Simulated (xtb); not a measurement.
## CH7OSbSi: energy and gradient calculation

System: CH7OSbSi, SMILES [OH][SbH][CH2][SiH3].
Method: GFN-FF (xtb 6.7.1).

The geometry was optimised with GFN2-xTB.

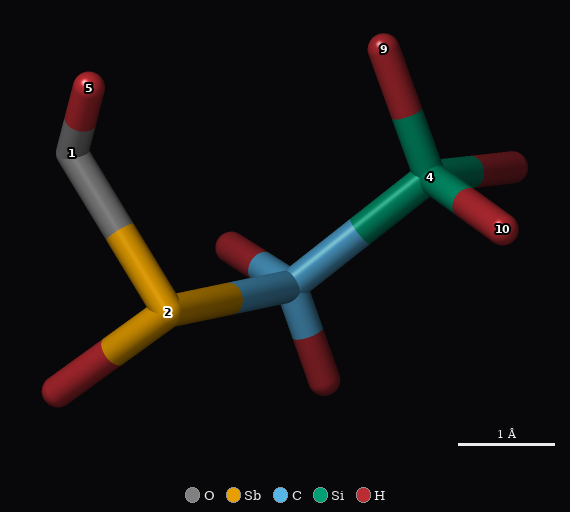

*The input geometry (stick view, seen at a tilt; atoms are numbered from 1 in the order of the input). Sticks mark near contacts.*

## The input (input.xyz)
```
11
start
O     -1.358780     1.965420     0.347140
Sb     0.598670     1.722760     0.257060
C      0.486460    -0.411170     0.624100
Si     0.134060    -1.384460    -0.954620
H     -1.750600     2.166100    -0.499820
H      0.667170     2.054940     1.930930
H      1.431570    -0.714900     1.067910
H     -0.298020    -0.557290     1.361980
H     -1.158460    -0.990120    -1.521240
H      1.185290    -1.089650    -1.937890
H      0.127840    -2.818540    -0.654960
```

## File xtb.inp
```
$chrg 0
$spin 0
$end
```

Run on 1 thread of Intel Xeon (Granite Rapids), 192 GiB of memory available, shared host.

Launched with:
```bash
xtb input.xyz --input xtb.inp --grad --gfnff -P 1 | tee xtb.out
```

## What the program printed
```
* xtb version 6.7.1
   ID    Z sym.   atoms
    1    8 O      1
    2   51 Sb     2
    3    6 C      3
    4   14 Si     4
    5    1 H      5-11

           -------------------------------------------------
          |                Calculation Setup                |
           -------------------------------------------------

          program call               : xtb input.xyz --input xtb.inp --grad --gfnff -P 1
          coordinate file            : input.xyz
          omp threads                :                     1

          ==================== Thresholds ====================
          CN  :   150.00000
          rep :   500.00000
          disp:  2500.00000
          HB1 :   250.00000
          HB2 :   450.00000

          Pauling EN used:
          Z : 1  EN :  2.20
          Z : 6  EN :  2.55
          Z : 8  EN :  3.44
          Z :14  EN :  1.90
          Z :51  EN :  2.05
          electric field strengths (au): 0.000

           -------------------------------------------------
          |           Force Field Initialization            |
           -------------------------------------------------

          distances ...
          ----------------------------------------
          generating topology and atomic info file ...
          pair mat ...
          computing topology distances matrix with Floyd-Warshall algo ...
          making topology EEQ charges ...
          #fragments for EEQ constrain: 1
          ----------------------------------------
          generating topology and atomic info file ...
          pair mat ...
          computing topology distances matrix with Floyd-Warshall algo ...
          making topology EEQ charges ...
          #fragments for EEQ constrain: 1
          rings ...
          # BATM   52
          # H in HB   5

  atom   neighbors  erfCN metchar sp-hybrid imet pi  qest     coordinates
    1  O       2    1.91   0.00         3    0    0  -0.453   -2.567722    3.714106    0.656000
    2  Sb      3    2.89   0.06         3    0    0   0.201    1.131322    3.255545    0.485773
    3  C       4    3.47   0.00         3    0    0  -0.074    0.919276   -0.776999    1.179378
    4  Si      4    3.54   0.07         3    0    0   0.043    0.253337   -2.616250   -1.803970
    5  H       1    1.00   0.01         0    0    0   0.214   -3.308155    4.093336   -0.944523
    6  H       1    0.96   0.01         0    0    0  -0.005    1.260769    3.883274    3.648929
    7  H       1    0.98   0.00         0    0    0   0.030    2.705275   -1.350965    2.018057
    8  H       1    0.98   0.00         0    0    0   0.030   -0.563176   -1.053125    2.573769
    9  H       1    0.96   0.01         0    0    0   0.004   -2.189172   -1.871056   -2.874727
   10  H       1    0.96   0.01         0    0    0   0.004    2.239873   -2.059140   -3.662081
   11  H       1    0.96   0.01         0    0    0   0.004    0.241583   -5.326269   -1.237695

          #atoms :   11
          #bonds :   10
          #angl  :   16
          #tors  :   18
          #nmol  :   1
          #optfrag :   1
           -------------------------------------------------
          |                   G F N - F F                   |
          |          A general generic force-field          |
          |                  Version 1.0.3                  |
           -------------------------------------------------
          Number of HB bonds (bound hydrogen)     36
          Number of HB bonds (unbound hydrogen)   24
          Number of XB bonds                      0

 E+G (total)                   0 d,  0 h,  0 min,  0.000 sec
 distance/D3 list               ...        0 min,  0.000 sec (  0.839%)
 non bonded repulsion           ...        0 min,  0.000 sec ( 14.956%)
 dCN                            ...        0 min,  0.000 sec (  4.382%)
 EEQ energy and q               ...        0 min,  0.000 sec (  9.149%)
 D3                             ...        0 min,  0.000 sec ( 13.289%)
 EEQ gradient                   ...        0 min,  0.000 sec (  5.517%)
 bonds                          ...        0 min,  0.000 sec (  8.815%)
 bend and torsion               ...        0 min,  0.000 sec ( 12.177%)
 bonded ATM                     ...        0 min,  0.000 sec (  6.848%)
 HB/XB (incl list setup)        ...        0 min,  0.000 sec ( 18.878%)

         :::::::::::::::::::::::::::::::::::::::::::::::::::::
         ::                     SUMMARY                     ::
         :::::::::::::::::::::::::::::::::::::::::::::::::::::
         :: total energy              -1.135206080754 Eh    ::
         :: gradient norm              0.041399253882 Eh/a0 ::
         ::.................................................::
         :: bond energy               -1.134964351472 Eh    ::
         :: angle energy               0.019278213749 Eh    ::
         :: torsion energy             0.000915925253 Eh    ::
         :: repulsion energy           0.054163762718 Eh    ::
         :: electrostat energy        -0.068538317855 Eh    ::
         :: dispersion energy         -0.005608384320 Eh    ::
         :: HB energy                 -0.000000299721 Eh    ::
         :: XB energy                  0.000000000000 Eh    ::
         :: bonded atm energy         -0.000452629107 Eh    ::
         :: external energy            0.000000000000 Eh    ::
         :: add. restraining           0.000000000000 Eh    ::
         :: total charge              -0.000000000000 e     ::
         :::::::::::::::::::::::::::::::::::::::::::::::::::::

           -------------------------------------------------
          |                Property Printout                |
           -------------------------------------------------

molecular dipole:
                 x           y           z       tot (Debye)
 q only:        0.607      -0.232      -0.436       1.989

           -------------------------------------------------
          | TOTAL ENERGY               -1.135206080754 Eh   |
          | GRADIENT NORM               0.041399253882 Eh/α |
           -------------------------------------------------
########################################################################
[WARNING] Runtime exception occurred
-1- gfnff_setup: Could not read topology file.
########################################################################

------------------------------------------------------------------------
------------------------------------------------------------------------
 total:
 *  cpu-time:     0 d,  0 h,  0 min,  0.002 sec
 * ratio c/w:     0.999 speedup
 SCF:
 *  cpu-time:     0 d,  0 h,  0 min,  0.000 sec
 * ratio c/w:     0.999 speedup
```

## Summary

| quantity | value |
| --- | --- |
| outcome | converged |
| total energy | −1.135206 hartree |
| dispersion energy | −0.005608 hartree |
| largest force | 1.516 eV/Å |
| dipole moment | 1.99 D |
| peak memory | 0.068 GiB |
